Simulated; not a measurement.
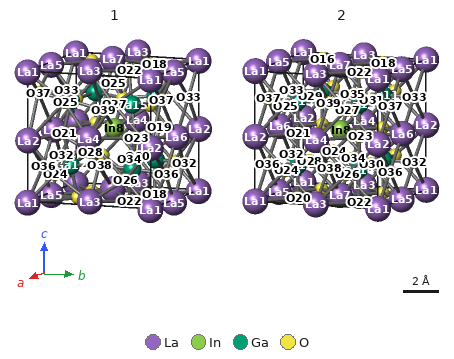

Two geometries of a defect cell of composition La$_{7}$InGa$_{7}$O$_{24}$ (cell charge +1), drawn at one scale. One is the start of a relaxation, the other its converged end. The picture is a ball-and-stick view of the cell of the calculation, seen slightly off an axis.

Method: DFT, PBEsol, PAW, plane waves. Set-up: plane-wave cutoff 420 eV; k-point mesh 1 × 1 × 1; mesh shifted by (0.25, 0.25, 0.25); collinear spin; atoms relaxed in a fixed cell; force threshold 0.03 eV/Å; at most 80 steps.

Which one is relaxed?

Answer. Structure 1 is the relaxed one. The largest move is that of an O atom, 0.73 Å along [0 1 1]. Largest moves by element: O 0.73 Å, La 0.41 Å, In 0.13 Å, Ga 0.08 Å. The lattice vectors keep their values. Among the contacts that change: La–O 2.769 → 3.650 Å, La–O 2.777 → 3.571 Å, La–O 2.781 → 3.490 Å, La–O 2.758 → 3.455 Å. New bonds form, among them: In–O (2.74 → 2.10 Å), In–O (2.74 → 2.13 Å). Bonds break, among them: La–O (2.77 → 3.65 Å). Bond angles that change, for instance: Ga–O–Ga 176.8° → 143.9°, La–O–La 179.2° → 147.6°, Ga–O–Ga 177.1° → 147.1°. Over 22 geometry steps the energy falls by 4.159 eV per cell of the calculation. The largest force component goes from 0.85 to 0.015 eV/Å. The program noted that the starting moments weren't kept. The run took 3.5 min on 7 threads of Arm Neoverse-V2, peak memory 1.6 GiB.

Limits of the set-up: the periodic images lie only 7.7 Å apart, so the values are limited by the cell's size; the cell is charged, on a uniform background, and energies carry no finite-size correction.
